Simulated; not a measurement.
# LuSe: a line through an energy map, part 2 of 2

How does the energy of LuSe (Fm-3m, No. 225; 2 atoms in the cell) vary with equal normal strain along x and y, at engineering shear strain xy = −14.0 %?

DFT PBEsol, scalar-relativistic, plane waves, PAW. The steps go on from the part before.

**8. Grid point (−14.0 %, 0 %)**

Input file input.yaml:

```yaml
crystal:
  lattice:
    - [-0.1943043578, 2.7757765401, 2.7757765401]
    - [2.7757765401, -0.1943043578, 2.7757765401]
    - [2.5814721823, 2.5814721823, 0.0]
  atoms:
    - { symbol: Lu, position: [0.5, 0.5, 0.5] }
    - { symbol: Se, position: [0.0, 0.0, 0.0] }
basis:
  ecutwfc: 420
kpoints:
  mp_grid: { grid: [14, 14, 14] }
hamiltonian:
  xc: pbesol
scf:
  occupations: { method: gaussian, width: 0.15 }
output:
  forces: true
  stress: true
  eigenvalues: true
```

Command:

```bash
$ dft run input.yaml --threads 2 --pin off --max-ram 5120MiB --backend cpu --events-out ev --progress --plain --runs-dir out
```

What it wrote (excerpt; [...] marks lines left out):

```text
[...]
SCF converged after 7 iterations
Free energy (F): -20038.897356 eV
[...]
E sigma→0 (E₀):  -20038.892562 eV
Entropy (-TS):   -0.009589 eV (-4.794 meV/atom)
Fermi energy:    16.290155 eV
[...]
--- Forces (eV/Å), atoms counted from 1 ---
  atom   1  Lu     0.00000000     0.00000000     0.00000000
  atom   2  Se     0.00000000     0.00000000    -0.00000000
[...]
--- Stress (GPa, compression-positive) ---
        1.059627       2.488843       0.000000
        2.488843       1.059627      -0.000000
        0.000000      -0.000000      -0.058134
  P = ⅓ Tr σ = 0.6870 GPa (6.870 kbar)
--- Band table (eV; the first three rows and the last of 428) ---
  k-point 0: bands = ["-40.8661", "-32.9517", "-32.9450", "-32.9409", "-32.9259", "-32.9227", "-11.5965", "-11.5568", "-11.4885", "0.4548", "10.1707", "10.1883", "10.2234", "10.3286", "10.3643", "10.3745", "10.3835", "13.1607", "13.4357", "13.9887", "15.4462", "15.6079", "16.9713", [...]
[...]
```

Wall time 6.6 s (2 threads of Intel Xeon 6975P-C (Granite Rapids), shared host); peak memory 0.67 GiB.

Energy on the map's scale: 18 meV/atom.

**9. The run at (−14.0 %, 1 %)**

input.yaml, as its differences from that of step 8:

```diff
@@ -2,5 +2,5 @@
   lattice:
-    - [-0.1943043578, 2.7757765401, 2.7757765401]
-    - [2.7757765401, -0.1943043578, 2.7757765401]
-    - [2.5814721823, 2.5814721823, 0.0]
+    - [-0.1943043578, 2.8035343055, 2.7757765401]
+    - [2.8035343055, -0.1943043578, 2.7757765401]
+    - [2.6092299477, 2.6092299477, 0.0]
   atoms:
```

Command:

```bash
$ dft run input.yaml --threads 2 --pin off --max-ram 5120MiB --backend cpu --events-out ev --progress --plain --runs-dir out
```

What it wrote (excerpt; [...] marks lines left out):

```text
Warning: RAYON_NUM_THREADS=2 ignored (pool sized by the plan → 2); use --threads N
[...]
[... 4 set-up lines as earlier in the session ...]
[...]
Crystal: 2 atoms, lattice volume = 43.425 Å³
Basis set: ecut = 420 eV, 841 PW (Γ), exchange–correlation on 54×54×50 points (8 copies of the dense FFT grid, shifted against one another)
Bands: 25, of which v1, the nominal top of the filled ones, is band 21 counted from 1 (20 counted from 0)
[... 2 set-up lines as earlier in the session ...]
k-points: 428 of 2744
[...]
SCF iter   1: F=—  HF=-20038.900865 eV  |F-HF|=—  |Δ(HF+E_count)|=         —  Δρ=2.29e-3  dr2=2.67e-3  ethr=1.77e-3  ⟨swp⟩=5.2  Hψ=51377  notcnv=0
[...]
SCF iter   7: F=-20038.897210 eV  HF=-20038.897210 eV  |F-HF|=1.74e-8  |Δ(HF+E_count)|=   2.00e-7  Δρ=9.04e-6  dr2=2.10e-8  ethr=2.44e-10  ⟨swp⟩=10.0  Hψ=75448  notcnv=0
[...]
SCF converged after 7 iterations
Free energy (F): -20038.897210 eV
[...]
E sigma→0 (E₀):  -20038.892259 eV
Entropy (-TS):   -0.009903 eV (-4.952 meV/atom)
Fermi energy:    15.950031 eV
[...]
--- Forces (eV/Å), atoms counted from 1 ---
  atom   1  Lu     0.00000000     0.00000000    -0.00000000
  atom   2  Se     0.00000000     0.00000000     0.00000000
[...]
--- Stress (GPa, compression-positive) ---
       -1.384069       2.289823      -0.000000
        2.289823      -1.384069      -0.000000
       -0.000000      -0.000000      -0.431977
  P = ⅓ Tr σ = -1.0667 GPa (-10.667 kbar)
--- Band table (eV; the first three rows and the last of 428) ---
  k-point 0: bands = ["-41.2675", "-33.2900", "-33.2850", "-33.2794", "-33.2659", "-33.2612", "-11.9899", "-11.9526", "-11.8885", "0.1950", "9.7894", "9.8037", "9.8356", "9.9344", "9.9665", "9.9774", "9.9857", "12.7903", "13.0790", "13.5844", "15.1204", "15.2740", "16.5840", "16.7335", "16.8949"]
[...]
```

It took 7.5 s on 2 threads of Intel Xeon 6975P-C (Granite Rapids), shared host; peak memory 0.67 GiB.

That is 18 meV/atom from the zero.

**10. The run at (−14.0 %, 2 %)**

input.yaml, as its differences from that of step 9:

```diff
@@ -2,5 +2,5 @@
   lattice:
-    - [-0.1943043578, 2.8035343055, 2.7757765401]
-    - [2.8035343055, -0.1943043578, 2.7757765401]
-    - [2.6092299477, 2.6092299477, 0.0]
+    - [-0.1943043578, 2.8312920709, 2.7757765401]
+    - [2.8312920709, -0.1943043578, 2.7757765401]
+    - [2.6369877131, 2.6369877131, 0.0]
   atoms:
```

Command:

```bash
$ dft run input.yaml --threads 2 --pin off --max-ram 5120MiB --backend cpu --events-out ev --progress --plain --runs-dir out
```

What it wrote (excerpt; [...] marks lines left out):

```text
[...]
SCF converged after 7 iterations
Free energy (F): -20038.884658 eV
[...]
E sigma→0 (E₀):  -20038.879546 eV
Entropy (-TS):   -0.010224 eV (-5.112 meV/atom)
Fermi energy:    15.618499 eV
[...]
--- Forces (eV/Å), atoms counted from 1 ---
  atom   1  Lu     0.00000000     0.00000000    -0.00000000
  atom   2  Se     0.00000000    -0.00000000     0.00000000
[...]
--- Stress (GPa, compression-positive) ---
       -3.494746       2.091609       0.000000
        2.091609      -3.494746       0.000000
        0.000000       0.000000      -0.819979
  P = ⅓ Tr σ = -2.6032 GPa (-26.032 kbar)
--- Band table (eV; the first three rows and the last of 428) ---
  k-point 0: bands = ["-41.6597", "-33.6189", "-33.6155", "-33.6084", "-33.5963", "-33.5902", "-12.3754", "-12.3389", "-12.2792", "-0.0586", "9.4155", "9.4268", "9.4556", "9.5485", "9.5772", "9.5889", "9.5966", "12.4339", "12.7307", "13.1943", "14.8033", "14.9301", "16.2083", "16.4229", "16.5141"]
[...]
```

It took 6.5 s on 2 threads of Intel Xeon 6975P-C (Granite Rapids), shared host; peak memory 0.69 GiB.

On the map this point reads 25 meV/atom.

**11. Point (−14.0 %, 3 %)**

input.yaml, as its differences from that of step 10:

```diff
@@ -2,5 +2,5 @@
   lattice:
-    - [-0.1943043578, 2.8312920709, 2.7757765401]
-    - [2.8312920709, -0.1943043578, 2.7757765401]
-    - [2.6369877131, 2.6369877131, 0.0]
+    - [-0.1943043578, 2.8590498363, 2.7757765401]
+    - [2.8590498363, -0.1943043578, 2.7757765401]
+    - [2.6647454785, 2.6647454785, 0.0]
   atoms:
```

Command:

```bash
$ dft run input.yaml --threads 2 --pin off --max-ram 5120MiB --backend cpu --events-out ev --progress --plain --runs-dir out
```

What it wrote (excerpt; [...] marks lines left out):

```text
Warning: RAYON_NUM_THREADS=2 ignored (pool sized by the plan → 2); use --threads N
[...]
[... 4 set-up lines as earlier in the session ...]
[...]
Crystal: 2 atoms, lattice volume = 45.170 Å³
Basis set: ecut = 420 eV, 897 PW (Γ), exchange–correlation on 54×54×54 points (8 copies of the dense FFT grid, shifted against one another)
Bands: 25, of which v1, the nominal top of the filled ones, is band 21 counted from 1 (20 counted from 0)
[... 1 set-up line as earlier in the session ...]
Space group: Immm (ITA 71), of the structure as read, at distance tolerance 3.6e-5 Å
k-points: 428 of 2744
[...]
SCF iter   1: F=—  HF=-20038.865126 eV  |F-HF|=—  |Δ(HF+E_count)|=         —  Δρ=2.36e-3  dr2=3.29e-3  ethr=1.77e-3  ⟨swp⟩=5.2  Hψ=50592  notcnv=0
[...]
SCF iter   7: F=-20038.861181 eV  HF=-20038.861181 eV  |F-HF|=2.53e-8  |Δ(HF+E_count)|=   2.26e-7  Δρ=1.30e-5  dr2=8.41e-8  ethr=2.44e-10  ⟨swp⟩=7.9  Hψ=78592  notcnv=0
[...]
SCF converged after 7 iterations
Free energy (F): -20038.861181 eV
[...]
E sigma→0 (E₀):  -20038.855921 eV
Entropy (-TS):   -0.010520 eV (-5.260 meV/atom)
Fermi energy:    15.294942 eV
[...]
--- Forces (eV/Å), atoms counted from 1 ---
  atom   1  Lu     0.00000000     0.00000000    -0.00000000
  atom   2  Se     0.00000000     0.00000000     0.00000000
[...]
--- Stress (GPa, compression-positive) ---
       -5.306185       1.897317       0.000000
        1.897317      -5.306185      -0.000000
        0.000000      -0.000000      -1.218807
  P = ⅓ Tr σ = -3.9437 GPa (-39.437 kbar)
--- Band table (eV; the first three rows and the last of 428) ---
  k-point 0: bands = ["-42.0428", "-33.9390", "-33.9371", "-33.9283", "-33.9173", "-33.9101", "-12.7528", "-12.7159", "-12.6608", "-0.3060", "9.0497", "9.0584", "9.0843", "9.1718", "9.1972", "9.2097", "9.2169", "12.0909", "12.3910", "12.8180", "14.4944", "14.5751", "15.8435", "16.0391", "16.1535"]
[...]
```

It took 6.9 s on 2 threads of Intel Xeon 6975P-C (Granite Rapids), shared host; peak memory 0.69 GiB.

Energy on the map's scale: 36 meV/atom.

**12. Point (−14.0 %, 4 %)**

input.yaml, as its differences from that of step 11:

```diff
@@ -2,5 +2,5 @@
   lattice:
-    - [-0.1943043578, 2.8590498363, 2.7757765401]
-    - [2.8590498363, -0.1943043578, 2.7757765401]
-    - [2.6647454785, 2.6647454785, 0.0]
+    - [-0.1943043578, 2.8868076017, 2.7757765401]
+    - [2.8868076017, -0.1943043578, 2.7757765401]
+    - [2.6925032439, 2.6925032439, 0.0]
   atoms:
```

Command:

```bash
$ dft run input.yaml --threads 2 --pin off --max-ram 5120MiB --backend cpu --events-out ev --progress --plain --runs-dir out
```

What it wrote (excerpt; [...] marks lines left out):

```text
[...]
SCF converged after 8 iterations
Free energy (F): -20038.828141 eV
[...]
E sigma→0 (E₀):  -20038.822748 eV
Entropy (-TS):   -0.010784 eV (-5.392 meV/atom)
Fermi energy:    14.978456 eV
[...]
--- Forces (eV/Å), atoms counted from 1 ---
  atom   1  Lu     0.00000000    -0.00000000    -0.00000000
  atom   2  Se     0.00000000     0.00000000     0.00000000
[...]
--- Stress (GPa, compression-positive) ---
       -6.850170       1.709530       0.000000
        1.709530      -6.850170      -0.000000
        0.000000      -0.000000      -1.619880
  P = ⅓ Tr σ = -5.1067 GPa (-51.067 kbar)
--- Band table (eV; the first three rows and the last of 428) ---
  k-point 0: bands = ["-42.4173", "-34.2497", "-34.2489", "-34.2385", "-34.2283", "-34.2204", "-13.1227", "-13.0841", "-13.0337", "-0.5475", "8.6910", "8.6976", "8.7207", "8.8032", "8.8255", "8.8388", "8.8456", "11.7605", "12.0594", "12.4548", "14.1936", "14.2100", "15.4893", "15.6693", "15.7975"]
[...]
```

Run time: 7.2 s. Hardware: 2 threads of Intel Xeon 6975P-C (Granite Rapids), shared host; peak memory 0.7 GiB.

Energy on the map's scale: 53 meV/atom.

**13. Results**

What follows sums up all 2 parts.

```
equal normal strain along x and y (%)  step  energy (meV/atom)  slope (meV/atom per %)  pressure (GPa)
                                   −4     3                 97                   −38.8            10.4
                                   −3     5                 64                   −28.4             7.5
                                   −2     6                 40                   −19.1             4.9
                                   −1     7                 25                   −10.7             2.7
                                    0     8                 18                    −3.3             0.7
                                    1     9                 18                     3.3            −1.1
                                    2    10                 25                     9.1            −2.6
                                    3    11                 36                    14.2            −3.9
                                    4    12                 53                    18.7            −5.1
```

Energies count from the relaxed crystal. Slopes come from the forces (and the stress, where the cell changes), not from differences of energies.

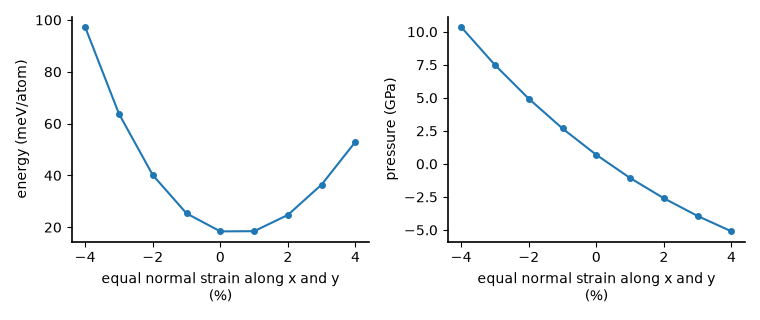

Energy and pressure along the line.

```
                                                        run        outcome
step 4, run with mp_grid.grid [21, 21, 21] (against step 3)  -0.1 meV/atom
```

**Reading.** The lowest point of the line is at 0 %, 18 meV/atom from the zero. A fit to energies and slopes at the lowest point and its two neighbours puts the minimum at 0.5 %, with a curvature of about 6.6 meV/atom per %². Divided by the reference volume, that is a stiffness of about 500 GPa for this pattern of strain. The highest point computed, at −4 %, lies 79 meV/atom above the lowest. This is one cut through a surface in two coordinates; the map's lowest point lies off it. Spin-orbit coupling is left out for Lu. The final runs have no spin polarisation, so no magnetic state was tried and one may lie lower.
